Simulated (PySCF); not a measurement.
**Changing the system itself: Al2⁺**

Aim: change spin, charge, geometry, field or solvent of Al2⁺, one at a time, and compare with the base run.

Method: method and basis as typed in the scripts; program: PySCF 2.14.0.

2 further runs of the same task are left out: 2 that didn't finish.

## (1) The starting structure

Al2⁺: 2 atoms, charge 1, spin multiplicity 2.

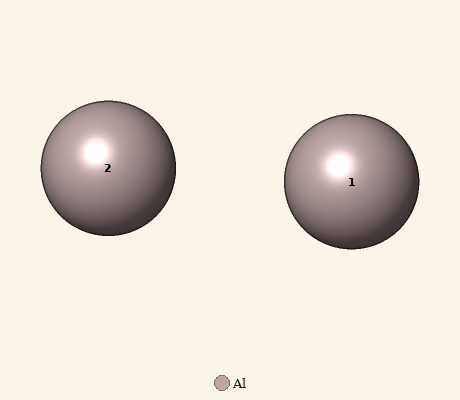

As it starts; aluminium light grey; atoms are numbered from 1 in the order of the file.

## (2) The run that the others are compared with

input.py reads:

```python
from pyscf import gto, scf, mcscf

mol = gto.M(
    atom='Al 0 0 0; Al 0 0 2.615',
    basis='cc-pcvdz',
    charge=1,
    spin=1,
    verbose=3,
)
mf = scf.ROHF(mol)
mf = mf.density_fit(auxbasis='def2-universal-jkfit')
mf.kernel()
mc = mcscf.CASSCF(mf, 5, 5)
mc.kernel()
mc.analyze()
mf.dip_moment()
print('orbital energies (hartree):', mf.mo_energy[..., max(0, mol.nelec[1]-3):mol.nelec[0]+3].round(4))
```

Run with:

```console
> OMP_NUM_THREADS=1 python input.py
```

The log of this run is left out.

It gives: E(SCF) = -483.545631 Eh, E(CAS) − E(SCF) = -0.02471 Eh.

The bond length is a typed value, not an optimised one. The dipole of an ion depends on the origin.

## (3) PCM, ε = 78.36

Run 1 changes solvent: none (gas phase) → PCM, ε = 78.36; step after the SCF: casscf → analyze.

input.py reads:

```python
from pyscf import gto, scf, solvent

mol = gto.M(
    atom='Al 0 0 0; Al 0 0 2.615',
    basis='cc-pcvdz',
    charge=1,
    spin=1,
    verbose=3,
)
mf = scf.ROHF(mol)
mf = mf.density_fit(auxbasis='def2-universal-jkfit')
mf = solvent.PCM(mf)
mf.with_solvent.eps = 78.36
mf.kernel()
mf.analyze()
print('orbital energies (hartree):', mf.mo_energy[..., max(0, mol.nelec[1]-3):mol.nelec[0]+3].round(4))
```

Run with:

```console
> OMP_NUM_THREADS=1 python input.py
```

Output:

```text
WARN: PCM is an experimental feature. It is still in testing.
Features and APIs may be changed in the future.

converged SCF energy = -483.652848177915
**** MO energy ****
                Roothaan           | alpha              | beta
MO #1   energy= -58.5426634136772  | -58.5433357677638  | -58.5419910595909  occ= 2
MO #2   energy= -58.5426632444141  | -58.5433358079466  | -58.5419906808817  occ= 2
MO #3   energy= -4.95030909376915  | -4.95124830041241  | -4.94936988712583  occ= 2
MO #4   energy= -4.95028373704139  | -4.95121104414715  | -4.94935642993566  occ= 2
MO #5   energy= -3.25821197548     | -3.25863694998425  | -3.25778700097575  occ= 2
MO #6   energy= -3.25759297206523  | -3.25799747450449  | -3.25718846962595  occ= 2
MO #7   energy= -3.25739301394056  | -3.25778745964041  | -3.2569985682407   occ= 2
MO #8   energy= -3.25733408831957  | -3.25772625316433  | -3.2569419234748   occ= 2
MO #9   energy= -3.25677689419183  | -3.26076861062004  | -3.25278517775762  occ= 2
MO #10  energy= -3.2567137283029   | -3.26070221248892  | -3.25272524411691  occ= 2
MO #11  energy= -0.499753885956935 | -0.523175872349639 | -0.476331899564203 occ= 2
MO #12  energy= -0.335745981822605 | -0.347077243153494 | -0.324414720491699 occ= 2
MO #13  energy= -0.103226762584592 | -0.232403176834655 | 0.0259496986983329 occ= 1
MO #14  energy= -0.0136548197627704 | -0.0187187083552607 | -0.00859093117028081 occ= 0
MO #15  energy= 0.00191311843502362 | -0.00353413829682735 | 0.0073603751667557 occ= 0
MO #16  energy= 0.0625028279622448 | 0.0366172941070403 | 0.0883883618174403 occ= 0
MO #17  energy= 0.0770930225213551 | 0.0741839613846994 | 0.0800020836580093 occ= 0
MO #18  energy= 0.14000430828259   | 0.13687727308436   | 0.143131343480821  occ= 0
MO #19  energy= 0.246394831506365  | 0.235057847903523  | 0.257731815109203  occ= 0
MO #20  energy= 0.299259245118159  | 0.297196074542966  | 0.301322415693353  occ= 0
MO #21  energy= 0.303080694040934  | 0.285245332763035  | 0.32091600831427   occ= 0
MO #22  energy= 0.314699246693383  | 0.312169765394086  | 0.317228727993185  occ= 0
MO #23  energy= 0.348034061279316  | 0.34431996036964   | 0.351748162189006  occ= 0
MO #24  energy= 0.374269470905989  | 0.361237260620209  | 0.38730168119176   occ= 0
MO #25  energy= 0.375755236004942  | 0.359770360886639  | 0.391740111123228  occ= 0
MO #26  energy= 0.376085273685946  | 0.361291993779526  | 0.390878553592356  occ= 0
MO #27  energy= 0.376443971125442  | 0.374661089972871  | 0.378226852278012  occ= 0
MO #28  energy= 0.386645702577037  | 0.37464798738581   | 0.398643417736859  occ= 0
MO #29  energy= 0.386879741532961  | 0.384793377160229  | 0.388966105905704  occ= 0
MO #30  energy= 0.427676648565747  | 0.423995514481377  | 0.431357782650123  occ= 0
MO #31  energy= 0.457102163055035  | 0.447242610795222  | 0.466961715314891  occ= 0
MO #32  energy= 0.457151015187682  | 0.447345406806026  | 0.466956623569314  occ= 0
MO #33  energy= 0.563174745119415  | 0.558742034743154  | 0.56760745549567   occ= 0
MO #34  energy= 0.590072502168595  | 0.588068817422961  | 0.592076186914196  occ= 0
MO #35  energy= 0.594449151111345  | 0.584896259421984  | 0.604002042800689  occ= 0
MO #36  energy= 0.794904080596202  | 0.791809408924195  | 0.797998752268191  occ= 0
MO #37  energy= 5.29737171699341   | 5.29684560613177   | 5.29789782785506   occ= 0
MO #38  energy= 5.31587750334227   | 5.31542952512888   | 5.31632548155567   occ= 0
MO #39  energy= 5.31816611241535   | 5.31387512261255   | 5.32245710221918   occ= 0
MO #40  energy= 5.34758602823728   | 5.34711589684518   | 5.34805615962937   occ= 0
MO #41  energy= 5.35007402724857   | 5.34578854897214   | 5.354359505525     occ= 0
MO #42  energy= 5.53569923755324   | 5.53506790629147   | 5.53633056881502   occ= 0
MO #43  energy= 8.61032476659972   | 8.60890604558233   | 8.61174348761693   occ= 0
MO #44  energy= 8.82375490036835   | 8.82268967584141   | 8.82482012489518   occ= 0
MO #45  energy= 8.90318534045441   | 8.90315590817042   | 8.90321477273839   occ= 0
MO #46  energy= 8.90563159092357   | 8.90492644100672   | 8.9063367408361    occ= 0
MO #47  energy= 8.90583179824277   | 8.90524189399485   | 8.90642170249068   occ= 0
MO #48  energy= 8.90601399797369   | 8.90532513072039   | 8.90670286522697   occ= 0
MO #49  energy= 8.90942381383225   | 8.90879544146836   | 8.91005218619614   occ= 0
MO #50  energy= 8.90942786064699   | 8.90875457864247   | 8.91010114265152   occ= 0
MO #51  energy= 8.9154111283762    | 8.91538170714154   | 8.91544054961085   occ= 0
MO #52  energy= 8.9170713485139    | 8.91675485282784   | 8.91738784419993   occ= 0
MO #53  energy= 8.91787865844026   | 8.91718699565833   | 8.9185703212222    occ= 0
MO #54  energy= 8.93628030183583   | 8.93568679478443   | 8.9368738088872    occ= 0
 ** Mulliken atomic charges  **
charge of    0Al =      0.50000
charge of    1Al =      0.50000

WARN: System has nonzero charge 1; the dipole moment is origin-dependent.
Location of origin: [0. 0. 0.]

Dipole moment(X, Y, Z, Debye): -0.00000, -0.00000,  6.28019
orbital energies (hartree): [-3.2567e+00 -4.9980e-01 -3.3570e-01 -1.0320e-01 -1.3700e-02  1.9000e-03
  6.2500e-02]
```

Wall time 2.5 s (1 thread of Arm Neoverse V1, shared host); peak memory 0.15 GiB.

Result: E(SCF) = -483.652848 Eh (-2.9175 eV from the base).

## (4) Electric field 0.05 a.u.

Run 2 changes electric field: none → 0.05 a.u.

Changes to input.py since step 2:

```diff
@@ -11,2 +11,7 @@
 mf = mf.density_fit(auxbasis='def2-universal-jkfit')
+field = 0.05  # electric field along z, atomic units
+h = mf.get_hcore() + field*mol.intor('int1e_r')[2]
+mf.get_hcore = lambda *args: h
+e_nuc = mol.energy_nuc() - field*mol.atom_charges() @ mol.atom_coords()[:, 2]
+mf.energy_nuc = lambda *args: e_nuc
 mf.kernel()
```

Run with:

```console
> OMP_NUM_THREADS=1 python input.py
```

Output:

```text
converged SCF energy = -483.842407499088
CASSCF energy = -483.867254161972
CASCI E = -483.867254161972  E(CI) = -4.96188619649081  S^2 = 0.7500000

WARN: System has nonzero charge 1; the dipole moment is origin-dependent.
Location of origin: [0. 0. 0.]

Dipole moment(X, Y, Z, Debye): -0.00000,  0.00000, 23.52550
orbital energies (hartree): [-3.3491e+00 -6.0550e-01 -4.4790e-01 -2.0850e-01 -1.1880e-01 -1.1380e-01
 -3.2000e-03]
```

It took 4.2 s on 1 thread of Arm Neoverse V1, shared host.

Outcome: E(SCF) = -483.842407 Eh, E(CAS) − E(SCF) = -0.02485 Eh.

## (5) Bond 2.537 Å

Run 3 changes bond length: 2.615 Å → 2.537 Å.

Changes to input.py since step 2:

```diff
@@ -3,3 +3,3 @@
 mol = gto.M(
-    atom='Al 0 0 0; Al 0 0 2.615',
+    atom='Al 0 0 0; Al 0 0 2.537',
     basis='cc-pcvdz',
```

Run with:

```console
> OMP_NUM_THREADS=1 python input.py
```

Output:

```text
converged SCF energy = -483.541913440564
CASSCF energy = -483.568577179023
CASCI E = -483.568577179023  E(CI) = -5.46138392688812  S^2 = 0.7500000

WARN: System has nonzero charge 1; the dipole moment is origin-dependent.
Location of origin: [0. 0. 0.]

Dipole moment(X, Y, Z, Debye):  0.00000,  0.00000,  6.09287
orbital energies (hartree): [-3.4485 -0.705  -0.5262 -0.2945 -0.2047 -0.1965 -0.1165]
```

It took 3.4 s on 1 thread of Arm Neoverse V1, shared host.

This run: E(SCF) = -483.541913 Eh (+0.1012 eV from the base), E(CAS) − E(SCF) = -0.02666 Eh.

## (6) PCM, ε = 32.6

Run 4 changes solvent: none (gas phase) → PCM, ε = 32.6; step after the SCF: casscf → analyze.

input.py reads:

```python
from pyscf import gto, scf, solvent

mol = gto.M(
    atom='Al 0 0 0; Al 0 0 2.615',
    basis='cc-pcvdz',
    charge=1,
    spin=1,
    verbose=3,
)
mf = scf.ROHF(mol)
mf = mf.density_fit(auxbasis='def2-universal-jkfit')
mf = solvent.PCM(mf)
mf.with_solvent.eps = 32.6
mf.kernel()
mf.analyze()
print('orbital energies (hartree):', mf.mo_energy[..., max(0, mol.nelec[1]-3):mol.nelec[0]+3].round(4))
```

Run with:

```console
> OMP_NUM_THREADS=1 python input.py
```

Output:

```text
WARN: PCM is an experimental feature. It is still in testing.
Features and APIs may be changed in the future.

converged SCF energy = -483.65088777046
**** MO energy ****
                Roothaan           | alpha              | beta
MO #1   energy= -58.546135798189   | -58.546809060888   | -58.5454625354901  occ= 2
MO #2   energy= -58.5461356292702  | -58.5468091017012  | -58.5454621568393  occ= 2
MO #3   energy= -4.95379703280953  | -4.95473756489194  | -4.95285650072708  occ= 2
MO #4   energy= -4.95377165847513  | -4.95470027223753  | -4.95284304471274  occ= 2
MO #5   energy= -3.26169690989269  | -3.26212250793186  | -3.26127131185351  occ= 2
MO #6   energy= -3.26107787323602  | -3.26148296368164  | -3.26067278279037  occ= 2
MO #7   energy= -3.26087988273096  | -3.26127488515786  | -3.26048488030404  occ= 2
MO #8   energy= -3.26082096861005  | -3.26121368693784  | -3.26042825028228  occ= 2
MO #9   energy= -3.26026172633578  | -3.26425892632908  | -3.25626452633639  occ= 2
MO #10  energy= -3.26019857595525  | -3.26419253965485  | -3.25620461225564  occ= 2
MO #11  energy= -0.503339803768888 | -0.526773809425902 | -0.479905798111847 occ= 2
MO #12  energy= -0.339283398268094 | -0.350618615876714 | -0.327948180659455 occ= 2
MO #13  energy= -0.106626543283484 | -0.235865779465115 | 0.0226127378262944 occ= 1
MO #14  energy= -0.0171062203373129 | -0.0221726839163306 | -0.012039756758301 occ= 0
MO #15  energy= -0.00165678411805104 | -0.00710600555276956 | 0.00379243731005681 occ= 0
MO #16  energy= 0.0592106386801081 | 0.0333062288591088 | 0.0851150485011093 occ= 0
MO #17  energy= 0.0736420739553303 | 0.070731615834751  | 0.0765525320759132 occ= 0
MO #18  energy= 0.13685444458576   | 0.133721508071871  | 0.139987381099649  occ= 0
MO #19  energy= 0.24295141863      | 0.23163744991059   | 0.254265387349424  occ= 0
MO #20  energy= 0.296033245611733  | 0.293970273641542  | 0.298096217581913  occ= 0
MO #21  energy= 0.299776654744561  | 0.281941590292053  | 0.317611674266098  occ= 0
MO #22  energy= 0.31126436108431   | 0.308733481520474  | 0.313795240676378  occ= 0
MO #23  energy= 0.344641469509918  | 0.340936943095497  | 0.34834599592436   occ= 0
MO #24  energy= 0.371067844102841  | 0.358037676984456  | 0.384098011221195  occ= 0
MO #25  energy= 0.372177238767333  | 0.356188069640768  | 0.388166407893886  occ= 0
MO #26  energy= 0.372497195816344  | 0.357681029558381  | 0.38731336207429   occ= 0
MO #27  energy= 0.373135012866217  | 0.371351987307252  | 0.374918038425168  occ= 0
MO #28  energy= 0.383216943595387  | 0.371224909865817  | 0.395208977302998  occ= 0
MO #29  energy= 0.383316079292413  | 0.381228883860384  | 0.38540327472465   occ= 0
MO #30  energy= 0.424432574905333  | 0.420752984601246  | 0.428112165209427  occ= 0
MO #31  energy= 0.453543053346751  | 0.443680726657712  | 0.463405380035763  occ= 0
MO #32  energy= 0.453587872544844  | 0.443770794163689  | 0.463404950925979  occ= 0
MO #33  energy= 0.559687393183331  | 0.555252597241394  | 0.564122189125261  occ= 0
MO #34  energy= 0.586467292597218  | 0.584463053934658  | 0.588471531259767  occ= 0
MO #35  energy= 0.59096243160904   | 0.581406391462835  | 0.600518471755218  occ= 0
MO #36  energy= 0.791452700779189  | 0.788355839320464  | 0.7945495622379    occ= 0
MO #37  energy= 5.29388649809168   | 5.29335971091294   | 5.29441328527043   occ= 0
MO #38  energy= 5.31238432759109   | 5.3119358332213    | 5.31283282196089   occ= 0
MO #39  energy= 5.31468511442479   | 5.3103882348317    | 5.31898199401901   occ= 0
MO #40  energy= 5.34409208369755   | 5.34362142600962   | 5.3445627413855    occ= 0
MO #41  energy= 5.34659290796663   | 5.34230161391938   | 5.3508842020139    occ= 0
MO #42  energy= 5.53220776098083   | 5.53157574447181   | 5.53283977748986   occ= 0
MO #43  energy= 8.60683529668051   | 8.60541485371705   | 8.60825573964397   occ= 0
MO #44  energy= 8.82026436075693   | 8.81919780183658   | 8.82133091967742   occ= 0
MO #45  energy= 8.89969856263423   | 8.89966909648263   | 8.89972802878583   occ= 0
MO #46  energy= 8.90214914367947   | 8.90144304661465   | 8.90285524074002   occ= 0
MO #47  energy= 8.90234710546555   | 8.9017566200144    | 8.9029375909167    occ= 0
MO #48  energy= 8.90252994825707   | 8.90184018339673   | 8.90321971311741   occ= 0
MO #49  energy= 8.90593982264528   | 8.90531069546354   | 8.90656894982704   occ= 0
MO #50  energy= 8.90594383112694   | 8.90526965770856   | 8.90661800454533   occ= 0
MO #51  energy= 8.91192430782583   | 8.91189485369911   | 8.91195376195256   occ= 0
MO #52  energy= 8.91358728958986   | 8.91327021059702   | 8.91390436858265   occ= 0
MO #53  energy= 8.91439630405971   | 8.91370370421136   | 8.91508890390806   occ= 0
MO #54  energy= 8.93279512533689   | 8.93220078346616   | 8.93338946720764   occ= 0
 ** Mulliken atomic charges  **
charge of    0Al =      0.50000
charge of    1Al =      0.50000

WARN: System has nonzero charge 1; the dipole moment is origin-dependent.
Location of origin: [0. 0. 0.]

Dipole moment(X, Y, Z, Debye): -0.00000, -0.00000,  6.28019
orbital energies (hartree): [-3.2602e+00 -5.0330e-01 -3.3930e-01 -1.0660e-01 -1.7100e-02 -1.7000e-03
  5.9200e-02]
```

It took 2.5 s on 1 thread of Arm Neoverse V1, shared host.

This run: E(SCF) = -483.650888 Eh (-2.8642 eV from the base).

## (7) Comparison

```
                     run  E(SCF) (hartree)  from base (eV)                 after the SCF
                    base       -483.545631               0  CASSCF correlation -0.672 eV
          PCM, ε = 78.36       -483.652848         -2.9175                           n/a
electric field 0.05 a.u.       -483.842407  not comparable  CASSCF correlation -0.676 eV
            bond 2.537 Å       -483.541913         +0.1012  CASSCF correlation -0.726 eV
           PCM, ε = 32.6       -483.650888         -2.8642                           n/a
```

What this shows: Of the runs whose energies can be compared, “PCM, ε = 78.36” moves the SCF energy most (-2.918 eV). A continuum solvent with ε = 78.36 lowers the energy by 2.918 eV, a large gain because the system is charged. A continuum solvent with ε = 32.6 lowers the energy by 2.864 eV, a large gain because the system is charged.
